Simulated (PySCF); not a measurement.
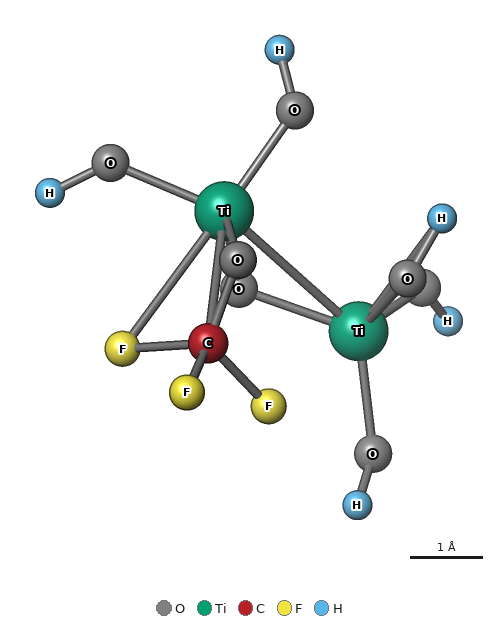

*The structure as given in the input (ball-and-stick view, seen at a tilt). Sticks mark near contacts.*

**Run report: CH5F3O7Ti2, NMR shielding calculation**

The run: NMR shielding calculation of CH5F3O7Ti2. Method and program: GIAO mPW1PW91/pcSseg-1 NMR shielding, non-relativistic, gas phase (PySCF 2.14.0).

The geometry comes from this level: GFN2-xTB. Figures and captions count atoms from 1; the log counts them from 0 in places.

Output
```
final grid: 177848 points
cycle   1  E = -2565.1544183815  dE =  2.425e+00  |g| = 2.429e+00  |ddm| = 4.539e+00
cycle   2  E = -2550.6807879864  dE =  1.447e+01  |g| = 1.054e+01  |ddm| = 4.882e+00
cycle   3  E = -2565.7536122044  dE = -1.507e+01  |g| = 1.564e+00  |ddm| = 4.186e+00
cycle   4  E = -2566.0965390356  dE = -3.429e-01  |g| = 6.468e-01  |ddm| = 1.330e+00
cycle   5  E = -2566.1548604649  dE = -5.832e-02  |g| = 2.953e-01  |ddm| = 4.324e-01
cycle   6  E = -2566.1693988223  dE = -1.454e-02  |g| = 6.844e-02  |ddm| = 2.007e-01
cycle   7  E = -2566.1700162094  dE = -6.174e-04  |g| = 3.447e-02  |ddm| = 5.026e-02
cycle   8  E = -2566.1702013051  dE = -1.851e-04  |g| = 1.213e-02  |ddm| = 2.113e-02
cycle   9  E = -2566.1702257657  dE = -2.446e-05  |g| = 3.262e-03  |ddm| = 7.512e-03
cycle  10  E = -2566.1702274719  dE = -1.706e-06  |g| = 1.320e-03  |ddm| = 2.407e-03
cycle  11  E = -2566.1702277589  dE = -2.870e-07  |g| = 4.512e-04  |ddm| = 8.596e-04
cycle  12  E = -2566.1702277934  dE = -3.451e-08  |g| = 1.127e-04  |ddm| = 3.068e-04
cycle  13  E = -2566.1702277952  dE = -1.854e-09  |g| = 6.469e-05  |ddm| = 9.265e-05
converged SCF energy = -2566.1702277952

GIAO shielding tensors (ppm)
atom      isotropic    diamagn.    paramagn.     s11        s22        s33       span
  0 O       -3.897     393.920    -397.817   -294.004     36.331    245.983    539.987
  1 Ti    -146.976    1604.433   -1751.409   -246.353   -138.248    -56.328    190.025
  2 O        1.587     398.566    -396.978   -296.382    -17.499    318.644    615.026
  3 O       -8.404     396.035    -404.439   -341.023      7.896    307.914    648.937
  4 O     -390.795     409.011    -799.806   -665.285   -430.260    -76.840    588.445
  5 Ti    -121.354    1603.620   -1724.974   -253.367    -69.586    -41.109    212.258
  6 O      -23.547     396.521    -420.068   -289.365    -38.000    256.726    546.091
  7 O      -36.646     396.746    -433.392   -391.971    -21.822    303.855    695.826
  8 O       72.444     404.522    -332.078    -34.145    100.046    151.432    185.577
  9 C       53.580     235.521    -181.941     30.987     40.895     88.859     57.872
 10 F      227.009     467.591    -240.582    143.315    198.253    339.460    196.145
 11 F      189.399     479.213    -289.814     81.608    138.404    348.186    266.577
 12 F      189.667     478.084    -288.416     86.974    125.335    356.692    269.718
 13 H       23.655      30.467      -6.812     19.918     24.409     26.639      6.720
 14 H       24.518      32.895      -8.377     19.082     23.994     30.479     11.397
 15 H       23.603      30.443      -6.840     16.997     24.234     29.579     12.582
 16 H       23.670      30.642      -6.972     18.892     24.044     28.075      9.183
 17 H       23.430      32.050      -8.621     15.271     24.852     30.166     14.895
```

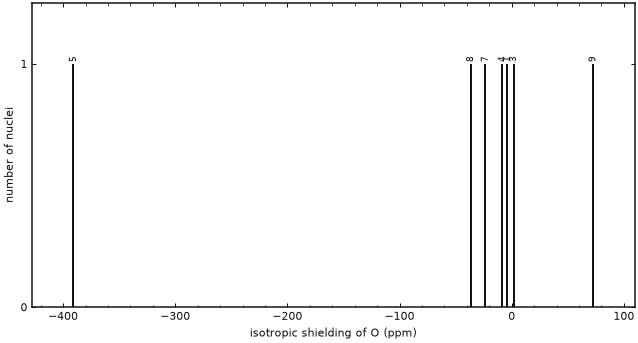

*Isotropic shieldings of the oxygen nuclei in this fixed geometry, labelled by atom number; shielding grows to the right, so chemical shift grows to the left.*

The least shielded is O5 (−390.8 ppm), the most shielded O9 (72.4 ppm).

This output came from the following input.

The input
```
{"job": {"kind": "nmr", "xc": "mPW1PW91", "basis": "pcSseg-1", "pop": false, "scf": {"conv": 1e-08}}, "charge": 0, "multiplicity": 1}
O      1.009078    -1.418337    -0.508538
Ti    -0.425352    -0.877946    -1.374512
O     -1.774866    -1.943158    -1.314306
O     -0.040620    -0.838621    -3.058079
O     -0.659193     0.723926    -0.673891
Ti     0.612910     1.107843     0.404776
O      2.106210     1.187090    -0.456261
O      0.421171     2.737841     0.911930
O      0.782958     0.082710     1.965673
C     -0.391606    -0.200009     2.214582
F     -0.674042    -0.668079     3.430078
F     -0.999197    -1.134676     1.343046
F     -1.272452     0.909514     2.058829
H      1.900871    -1.324748    -0.861299
H     -2.231116    -2.344576    -0.568609
H     -0.539342    -1.162713    -3.813792
H      2.546733     1.939728    -0.859950
H     -0.372143     3.224211     1.160324
```

The first line tells a small driver script what to run in PySCF; the rest is the geometry in Å.

Launch command:
```bash
OMP_NUM_THREADS=1 python <driver script> task.json out
```

Results in brief

| quantity | value |
| --- | --- |
| outcome | converged |
| total energy | −2566.170228 hartree |
| HOMO | −9.32 eV |
| LUMO | −1.92 eV |
| dipole moment | 3.13 D |
| isotropic shielding, O | −390.8 to 72.4 ppm |
| isotropic shielding, Ti | −147.0 to −121.4 ppm |
| isotropic shielding, C | 53.6 ppm |
| isotropic shielding, F | 189.4 to 227.0 ppm |
| isotropic shielding, H | 23.4 to 24.5 ppm |
| hardware | 1 CPU thread, shared host |
| wall time | 4.9 min |
| peak memory | 1.7 GiB |

Hardware: one thread of Intel Xeon at 2.5 GHz. The machine was shared with other jobs.
